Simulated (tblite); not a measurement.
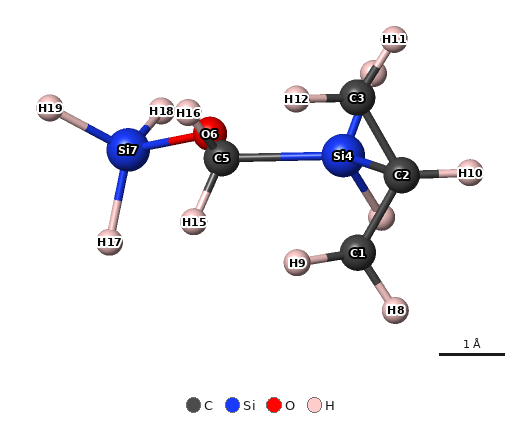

Figure 1. The structure as given in the input (ball-and-stick view, seen at a tilt; atoms are numbered from 1 in the order of the input). Bond lengths as drawn: C–C 1.40 Å, C–H 1.08 to 1.09 Å, C–O 1.41 Å, C–Si 1.89 to 2.08 Å, H–Si 1.45 to 1.49 Å and O–Si 1.62 Å.

Run report: C$_{4}$H$_{12}$OSi$_{2}$, relaxed scan

- system: C$_{4}$H$_{12}$OSi$_{2}$
- method: GFN2-xTB relaxed scan under a harmonic restraint, gas phase (tblite 0.8.0)

Input
```
{"job": {"xc": "GFN2-xTB", "basis": "xTB", "coordinate": [["d", [3, 2], 1], ["d", [3, 0], -1]], "kind": "drive"}, "charge": 0, "multiplicity": 1}
C     -1.769668     1.533316    -0.483119
C     -2.512008     0.539968     0.169813
C     -2.052037    -0.053992     1.350392
Si    -0.783344    -0.453161    -0.424736
C      0.906572     0.093991     0.228695
O      1.752072    -0.898825    -0.295880
Si     3.349255    -0.856050    -0.548114
H     -2.161900     1.944766    -1.398174
H     -1.224739     2.239242     0.123906
H     -3.313366     0.057218    -0.369585
H     -2.644468    -0.837331     1.792851
H     -1.521485     0.564850     2.056774
H     -0.749163    -0.473773    -1.911104
H     -0.902176    -1.915649    -0.174545
H      1.221549     1.073731    -0.128748
H      0.991087     0.091592     1.315945
H      3.707349     0.251909    -1.440678
H      3.528730    -2.171902    -1.136140
H      4.097567    -0.668471     0.701157
```

The first line tells a small driver script what to run in tblite; the rest is the geometry in Å.

Launched with:
```bash
OMP_NUM_THREADS=1 python <driver script> task.json out
```

Output
```
point  coordinate     E/eV
  0     -0.192     -603.02451
  1     -0.410     -603.30390
  2     -0.565     -603.61322
  3     -0.707     -603.86961
  4     -0.843     -604.06643
  5     -0.982     -604.21555
  6     -1.121     -604.31486
  7     -1.260     -604.36749
```

Summary

| quantity | value |
| --- | --- |
| outcome | converged |
| hardware | 1 CPU thread, shared host |
| wall time | 3.9 s |
| peak memory | 0.19 GiB |

Hardware used: one thread of Intel Xeon Platinum 8259CL. The machine was shared with other jobs.
